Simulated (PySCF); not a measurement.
# [CF3]− (SMILES F[C-](F)F) at QCISD(T)/STO-3G

What is the energy change on altering one bond length of [CF3]− at QCISD(T)/STO-3G? Input form: a Python script.

The calculation is run with PySCF 2.14.0.

19 further runs of the same task are left out: 7 that didn't finish, 12 set aside as unsound or not needed.

## Step 1: Starting point

The species is [CF3]− (4 atoms), meant as a singlet with charge -1. As SMILES, `F[C-](F)F`. The coordinates come from a PBE0-D4/def2-TZVPD relaxation.

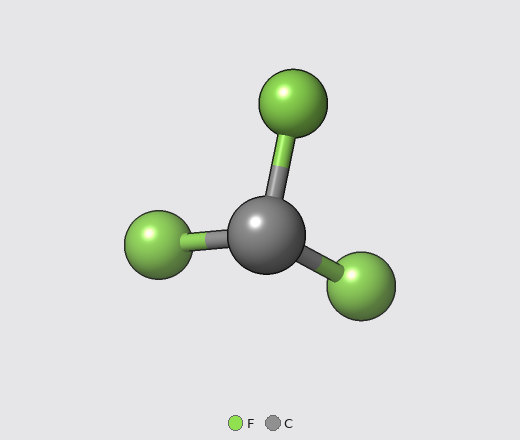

Viewed from a chosen angle; fluorine green, carbon grey.

## Step 2: The energy at QCISD(T)/STO-3G

Input file input.py:

```python
from pyscf import gto, scf, cc

mol = gto.Mole()
mol.atom = '''
F     -2.309434     0.073321     0.627200
C     -0.126045    -0.189917    -0.909903
F      1.266494    -1.954733     0.555013
F      1.169174     2.071329    -0.272499
'''
mol.charge = -1
mol.basis = 'sto-3g'
mol.verbose = 3
mol.max_memory = 1860
mol.unit = 'bohr'
mol.build()

hf = scf.RHF(mol)
hf.conv_tol = 1e-10
hf.kernel()
if not hf.converged:
    hf = hf.newton().run(hf.mo_coeff, hf.mo_occ)

mycc = cc.QCISD(hf, frozen=4)
mycc.kernel()
e_t = mycc.qcisd_t()
e_tot = mycc.e_tot + e_t
print(f'total energy: {e_tot:.8f} hartree')
```

Command:

```console
OMP_NUM_THREADS=1 python input.py
```

The program printed:

```text
converged SCF energy = -331.316349574566
E(QCISD) = -331.4142279885607  E_corr = -0.09787841399459699
QCISD(T) correction = -0.00256892851133336
total energy: -331.41679692 hartree
```

Wall time 0.66 s (1 thread of Intel Xeon Platinum 8488C (Sapphire Rapids), shared host); peak memory 0.1 GiB.

## Step 3: The distorted shape, same level

Input file calc.py:

```python
from pyscf import gto, cc

molecule = gto.Mole()
molecule.atom = 'F -2.608605 0.205963 1.307998; C -0.066700 -0.100500 -0.481500; F 0.670200 -1.034400 0.293700; F 0.618700 1.096100 -0.144200'
molecule.verbose = 3
molecule.basis = 'sto-3g'
molecule.spin = 0
molecule.charge = -1
molecule.max_memory = 1860
molecule.build()

mf = molecule.RHF()
mf.conv_tol = 1e-10
mf.kernel()
if not mf.converged:
    mf = mf.newton().run(mf.mo_coeff, mf.mo_occ)

mycc = cc.QCISD(mf, frozen=4)
mycc.kernel()
e_t = mycc.qcisd_t()
e_tot = mycc.e_tot + e_t
print('E = %.10f Eh' % e_tot)
```

Command:

```console
OMP_NUM_THREADS=1 python calc.py
```

The program printed:

```text
converged SCF energy = -331.041225360173
E(QCISD) = -331.2594919541443  E_corr = -0.2182665939716769
QCISD(T) correction = -0.00283902460524732
E = -331.2623309787 Eh
```

It took 1.8 s on 1 thread of Intel Xeon Platinum 8488C (Sapphire Rapids), shared host; peak memory 0.12 GiB.

## Step 4: Outcome

Level: QCISD(T)/STO-3G, 4 core orbitals frozen.

| quantity | value |
| --- | --- |
| first shape: total energy | -331.41680 Eh |
| first shape: HOMO energy (Hartree–Fock orbitals) | 2.70 eV |
| first shape: LUMO energy (Hartree–Fock orbitals) | 25.45 eV |
| first shape: HOMO–LUMO gap (to an unbound level, set by the basis) | 22.74 eV |
| first shape: correlation energy (4 core orbitals frozen) | -100.4 mEh |
| first shape: (T) correction | -2.57 mEh |
| first shape: T1 diagnostic | 0.009 |
| distorted shape: total energy | -331.26233 Eh |
| distorted shape: HOMO energy (Hartree–Fock orbitals) | 6.17 eV |
| distorted shape: LUMO energy (Hartree–Fock orbitals) | 11.70 eV |
| distorted shape: HOMO–LUMO gap (to an unbound level, set by the basis) | 5.53 eV |
| distorted shape: correlation energy (4 core orbitals frozen) | -221.1 mEh |
| distorted shape: (T) correction | -2.84 mEh |
| distorted shape: T1 diagnostic | 0.148 |
| energy change with the F1–C2 bond stretched from 1.420 to 3.124 Å | 4.203 eV |

In words: With the F1–C2 bond stretched from 1.420 to 3.124 Å the energy rises by 4.20 eV (406 kJ/mol). The first shape isn't relaxed at this level, so the change isn't measured from a minimum. The minimal basis adds a large error of its own. The triples (first shape) make up 2.6 % of the correlation energy. The HOMO (first shape) lies at positive energy, 2.70 eV: the electron is unbound at this level or held by a compact basis; values depend on the basis. The T1 diagnostic (distorted shape) of 0.148 is above the customary mark for such species, so a single reference may not serve. The triples (distorted shape) make up 1.3 % of the correlation energy. The HOMO (distorted shape) lies at positive energy, 6.17 eV: the electron is unbound at this level or held by a compact basis; values depend on the basis.
